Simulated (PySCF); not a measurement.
## Electronic structure of C₂N₂Tl (charge −1) in real space

Input

```
mol = gto.M(atom='''
Tl    -1.33942     0.12844     0.00000
N      0.24785    -0.02377     1.80181
C      0.59015    -0.05659     2.93347
N      0.24785    -0.02377    -1.80181
C      0.59015    -0.05659    -2.93347''',
    basis={'Tl': 'def2-SVP', 'N': 'def2-SVP', 'C': 'def2-SVP'},
    ecp={'Tl': 'def2-SVP'},
    charge=-1, spin=0)
mf = dft.RKS(mol, xc='R2SCAN')
mf.grids.atom_grid = (75, 302)  # f atoms: at least (60, 302), unpruned
mf = mf.density_fit()  # Tl def2-universal-JKFIT, N def2-universal-JKFIT, C def2-universal-JKFIT
mf.conv_tol = 1e-09; mf.max_cycle = 55
mf.kernel(dm0)
```

Launched as:

```sh
OMP_NUM_THREADS=2 python run.py
```

Core potentials replace the inner electrons of Tl.

Computed with RKS r2SCAN, Tl def2-SVP with ECP60, N def2-SVP, C def2-SVP; non-relativistic Hamiltonian with scalar-relativistic core potentials where named; density fitting in PySCF.

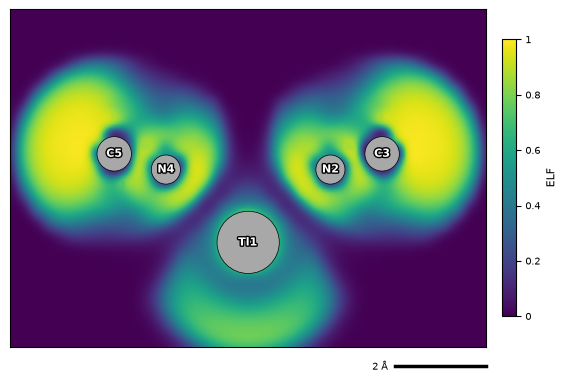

Figure 1. ELF on the molecular plane. Grey discs cover the atomic cores.

Question: Interpret the plot.

Answer: The plane passes through Tl, N and C nuclei.
C–N (1.18 Å): the ELF peaks at about 0.90 between the atoms; a multiple bond.
Tl–N (2.41 Å): the ELF peaks at about 0.90 in the valence shell of N, 0.6 Å from its nucleus, and drops to about 0.10 between the two atoms.
The ELF also peaks beside C5 and C3, away from the bonds: lone-pair regions.

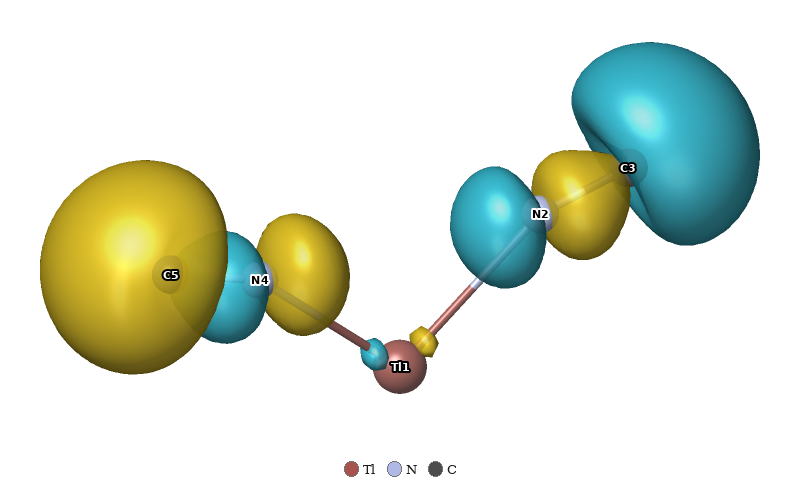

Figure 2. The HOMO−1 at ±0.1 Å⁻³ᐟ² (yellow and cyan are the two phases), seen at a tilt.

Question: Where does this orbital lie, and at what energy?

Answer: By Hirshfeld shares it lies mainly on C3 (about 40 %), C5 (about 40 %), N4 (about 10 %) and N2 (about 10 %); it is symmetric in the molecular plane (an in-plane orbital: σ, lone-pair or in-plane π type). Its energy is −2.07 eV.

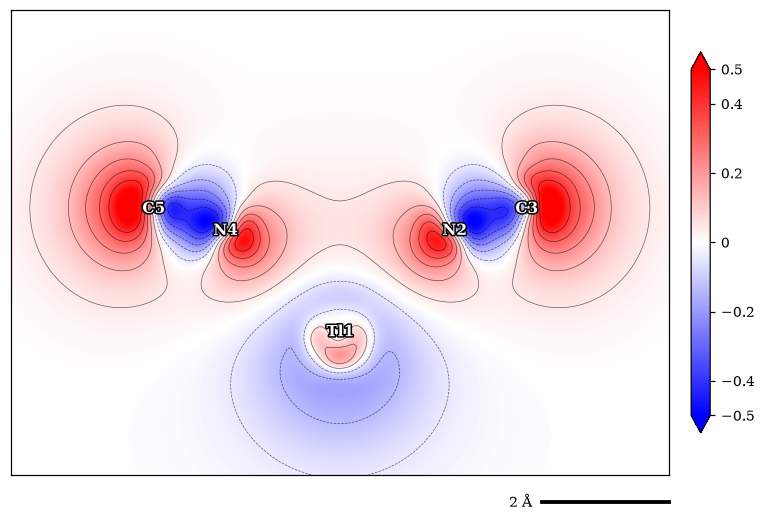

Figure 3. The HOMO on the molecular plane (values in Å⁻³ᐟ²; the overall sign is arbitrary).

Question: What is the character of this orbital?

Answer: By Hirshfeld shares it lies mainly on C3 (about 30 %), C5 (about 30 %), Tl1 (about 20 %), N2 (about 10 %) and N4 (about 10 %); it is symmetric in the molecular plane (an in-plane orbital: σ, lone-pair or in-plane π type). Its energy is −1.89 eV.

Run time: the PySCF run behind this (5 atoms in its input) took 14 s on 2 threads of Arm Neoverse V1. The host was shared with other jobs, which can slow a run.
